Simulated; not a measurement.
**Si2IrPd2: what a guessed cell relaxes into**

Aim: relax a trial structure of Si2IrPd2 and see where it ends.

Program: an electronic-structure code. Level of theory: DFT PBE, scalar-relativistic, plane waves, PAW. These are calculated values, not measurements.

**1. The system as given**

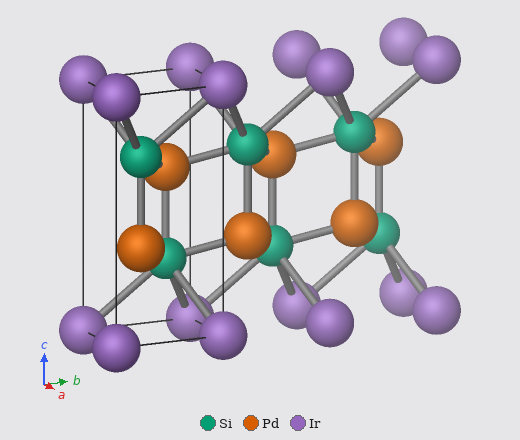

Start, viewed slightly off an axis; silicon teal, palladium orange, iridium purple. 1×3×1 cells are drawn. Atoms on the faces are drawn again on the opposite ones.

Coordinates:

```cif
data_structure
_symmetry_space_group_name_H-M 'P-3m1'
_symmetry_Int_Tables_number 164
_cell_length_a 3.5285
_cell_length_b 3.5285
_cell_length_c 6.1041
_cell_angle_alpha 90.000
_cell_angle_beta 90.000
_cell_angle_gamma 120.000
_cell_volume 65.82
loop_
_atom_site_label
_atom_site_type_symbol
_atom_site_symmetry_multiplicity
_atom_site_Wyckoff_symbol
_atom_site_fract_x
_atom_site_fract_y
_atom_site_fract_z
_atom_site_occupancy
Si1 Si 2 d 0.33333 0.66667 0.27830 1
Pd1 Pd 2 d 0.33333 0.66667 0.64200 1
Ir1 Ir 1 a 0.00000 0.00000 0.00000 1
```

The cell is invented: species swapped into a database cell of Gd2SO2 (P-3m1, No. 164), with Si on the Gd sites, Ir on the S sites and Pd on the O sites. Lengths come from tabulated atomic sizes and are only a guess.

**2. A first look at the guess**

input.yaml reads:

```yaml
crystal:
  lattice:
    - [3.52851002, 0.0, 0.0]
    - [-1.76425501, 3.05577931, 0.0]
    - [0.0, 0.0, 6.10408807]
  atoms:
    - { symbol: Si, position: [0.33333333, 0.66666667, 0.27829999] }
    - { symbol: Si, position: [0.66666667, 0.33333333, 0.72170001] }
    - { symbol: Pd, position: [0.33333333, 0.66666667, 0.64200002] }
    - { symbol: Pd, position: [0.66666667, 0.33333333, 0.35799998] }
    - { symbol: Ir, position: [0.0, 0.0, 0.0] }
basis:
  ecutwfc: 420
kpoints:
  mp_grid: { grid: [6, 6, 4] }
hamiltonian:
  xc: pbe
scf:
  occupations: { method: gaussian, width: 0.1 }
  lower_state_search: "off"
output:
  forces: true
  stress: true
  eigenvalues: true
```

Started as:

```
$ dft run input.yaml --threads 1 --pin off --max-ram 2560MiB --backend cpu --events-out ev --progress --plain --runs-dir out
```

The program printed (excerpt; [...] marks lines left out):

```text
Warning: RAYON_NUM_THREADS=1 ignored (pool sized by the plan → 1); use --threads N
[...]
Pseudopotentials: kind: paw
Pseudopotential: Si, paw, valence charge 4, recommended cutoff 420 eV (normal), Si.paw
Pseudopotential: Pd, paw, valence charge 18, recommended cutoff 420 eV (normal), Pd.paw
Pseudopotential: Ir, paw, valence charge 17, recommended cutoff 420 eV (normal), Ir.paw
Functional definition: PBE
[...]
Crystal: 5 atoms, lattice volume = 65.816 Å³
Basis set: ecut = 420 eV, 1299 PW (Γ), exchange–correlation on 48×48×90 points (8 copies of the dense FFT grid, shifted against one another)
Bands: 37, of which v1, the nominal top of the filled ones, is band 31 counted from 1 (30 counted from 0)
Symmetry: 12 space group operations
[...]
SCF converged after 7 iterations
Free energy (F): -27149.621368 eV
[...]
E sigma→0 (E₀):  -27149.611975 eV
Entropy (-TS):   -0.018785 eV (-3.757 meV/atom)
Fermi energy:    20.125385 eV
[...]
--- Forces (eV/Å), atoms counted from 1 ---
  atom   1  Si    -0.00000000     0.00000000    -7.20439369
  atom   2  Si     0.00000000    -0.00000000     7.20439369
  atom   3  Pd     0.00000000    -0.00000000     1.34188733
  atom   4  Pd     0.00000000     0.00000000    -1.34188733
  atom   5  Ir    -0.00000000     0.00000000     0.00000000
[...]
--- Stress (GPa, compression-positive) ---
       75.400727      -0.000000       0.000000
       -0.000000      75.400727      -0.000000
        0.000000      -0.000000      33.953943
  P = ⅓ Tr σ = 61.5851 GPa (615.851 kbar)
--- Band table (eV; the first three rows and the last of 24) ---
[...]
```

Run time: 5.1 s. Hardware: 1 thread of Intel Xeon at 2.70GHz, shared host; peak memory 0.38 GiB.

Read-out: pressure 61.6 GPa, largest force 7.20 eV/Å, gap on this mesh none (metal). A cheap, loose relaxation comes first.

(Part 1 of 3 ends here.)
